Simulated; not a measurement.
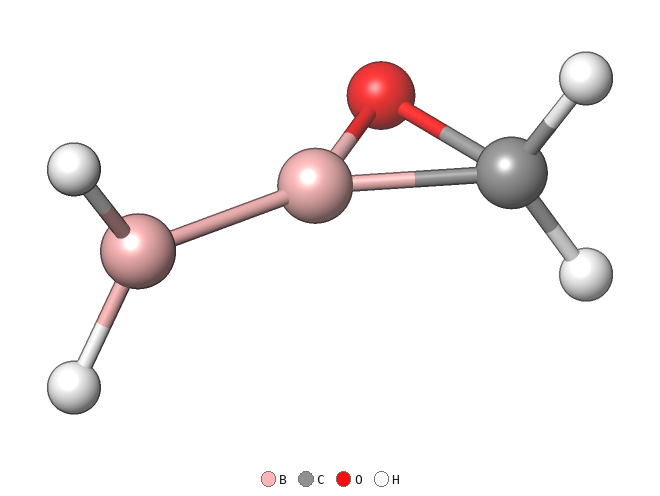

The picture shows the input geometry.

Input:

```yaml
crystal:
  periodic: [false, false, false]
  atoms:
    - {symbol: B, position_ang: [-0.953969, 1.286278, -0.379095]}
    - {symbol: B, position_ang: [-0.118089, -0.115706, -0.207733]}
    - {symbol: C, position_ang: [0.924740, -1.012299, 0.461620]}
    - {symbol: O, position_ang: [0.063298, -1.361033, -0.673496]}
    - {symbol: H, position_ang: [-0.537988, 2.177455, -1.059764]}
    - {symbol: H, position_ang: [-1.961615, 1.486722, 0.233292]}
    - {symbol: H, position_ang: [0.697706, -1.569889, 1.365875]}
    - {symbol: H, position_ang: [1.978018, -0.948628, 0.203400]}
basis:
  gaussian: {orbitals: "6-31G*"}
hamiltonian: {xc: {name: PBE}}
md: {timestep: 0.5 fs, n_steps: 30, ensemble: nvt_langevin, temperature: 500, initial_velocities: maxwell_boltzmann, friction: 0.01, seed: 740}
```

It was started with:

```sh
dft run in.yaml --threads 2 --pin off --events-out ev --progress --plain --max-ram 4352MiB
```

Result (its end):

```
mean field -4494.13731634 eV, -165.1565001398 hartree, gradient 2.0e-5 eV, S^2 0.000000; 1 other end points of the search recorded, 0 dependent functions left out
the calculation of the forces begins
reference -4494.13733890 eV, -165.1565009689 hartree; 14, 14 occupied and 54, 54 virtual orbitals, 760 factors
md step    30: t =    15.00 fs  T =   327.0 K  F+E_penalty+E_count = -4494.13731634 eV  E_kin = 0.338135 eV  (27 SCF iters)
Total energy: -4494.13733890 eV, -165.1565009689 hartree
Atom 0 at    -0.948259     1.335270    -0.358748 Å, force     0.809209    -1.340539    -0.165276 eV/Å
Atom 1 at    -0.089865    -0.057725    -0.285318 Å, force     0.364066    -2.446850     0.210435 eV/Å
Atom 2 at     0.902366    -1.024878     0.495884 Å, force    -0.394694     0.604105    -0.983605 eV/Å
Atom 3 at     0.064944    -1.410553    -0.690771 Å, force     0.175878     1.858034     0.687700 eV/Å
Atom 4 at    -0.415800     2.241337    -0.818241 Å, force     0.563359     1.412772    -0.666087 eV/Å
Atom 5 at    -2.006039     1.468164     0.087866 Å, force    -1.124329     0.123316     0.594099 eV/Å
Atom 6 at     0.580822    -1.488169     1.418452 Å, force    -0.223069    -0.311333     0.471975 eV/Å
Atom 7 at     1.991133    -1.064731     0.325025 Å, force    -0.170420     0.100495    -0.149241 eV/Å
Dipole moment:     0.130112     0.105939     0.183839 e Å
```

Self-consistency was reached.

The run behind this (8 atoms in its input) took 25 s (wall time) on 2 threads of Arm Neoverse V1. The host was shared with other jobs. The program was a development build.
